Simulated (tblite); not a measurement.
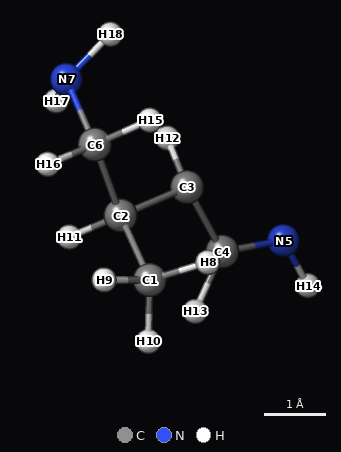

C₅H₁₁N₂ (multiplicity 2), before the relaxation. A ball-and-stick model, seen from a free direction.

All numbers below come from GFN2-xTB geometry optimisation, gas phase in tblite 0.8.0.

```xyz
18

C    -0.5264   -1.3652    0.9654
C    -0.3986   -0.3645   -0.1766
C     0.7697    0.5653    0.0109
C     2.0783   -0.1136    0.0828
N     3.1783    0.5002    0.3370
C    -1.6647    0.4599   -0.1372
N    -1.6278    1.4556   -1.1920
H    -0.4537   -0.8695    1.9628
H    -1.5834   -1.7331    0.9123
H     0.0874   -2.2570    0.8459
H    -0.3119   -0.8706   -1.1457
H     0.8219    1.3247   -0.7693
H     2.0673   -1.1938   -0.0503
H     4.0910    0.0238    0.3842
H    -1.6754    1.0400    0.8231
H    -2.5423   -0.2027   -0.2296
H    -0.8915    1.2197   -1.8619
H    -1.4269    2.3872   -0.7735
```

> Where does the relaxation end?

The energy falls by 122.8 kJ/mol in 172 geometry steps. The largest move after the best rigid fit is that of H12, 2.51 Å. By element the largest moves are H 2.51 Å, C 0.76 Å, N 0.54 Å. Some distances before and after: C3–C4 1.476 → 1.390 Å, C2–C6 1.511 → 1.570 Å, C2–C3 1.505 → 1.473 Å, C1–H8 1.116 → 1.087 Å. Bond angles that change, for instance: C2–C3–C4 114.2° → 124.0°, C4–C3–H12 108.2° → 117.6°, C4–N5–H14 123.1° → 114.2°. Among other motions, groups turn about C6–N7 by about 45°. The run took 0.84 s on 1 thread of Arm Neoverse V2, on a shared host.

Step by step:

```
step  E − E(0), kJ/mol
   0              0.00
   1            -27.86
   2            -48.62
   3            -59.89
   4            -67.09
   5            -71.47
   6            -78.41
   7            -84.38
   8            -88.30
   9            -90.91
  10            -92.96
  19           -100.81
  27           -104.13
  36           -106.96
  44           -107.32
  53           -108.03
  61           -108.77
  70           -109.53
  78           -109.86
  87           -110.69
  95           -112.06
 104           -113.81
 112           -116.17
 121           -118.30
 129           -119.70
 138           -121.67
 146           -122.14
 155           -122.35
 163           -122.70
 172           -122.81
```

Final geometry:

```xyz
18

C    -0.9665   -1.5089    1.1323
C    -0.3823   -0.5677    0.0783
C     0.8948    0.0174    0.5227
C     1.9838    0.2328   -0.3141
N     3.0541    0.8103    0.1323
C    -1.4204    0.5761   -0.2036
N    -1.1018    1.4470   -1.2985
H    -1.1676   -0.9692    2.0544
H    -1.8964   -1.9456    0.7763
H    -0.2663   -2.3122    1.3480
H    -0.2378   -1.1141   -0.8621
H     0.9733    0.3591    1.5433
H     1.8837   -0.1163   -1.3535
H     3.7922    0.9116   -0.5597
H    -1.5226    1.1838    0.6982
H    -2.3841    0.1060   -0.4176
H    -0.9964    0.9316   -2.1649
H    -0.2485    1.9648   -1.1234
```

The end point in the same view:

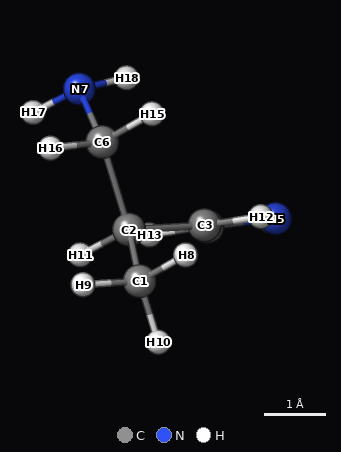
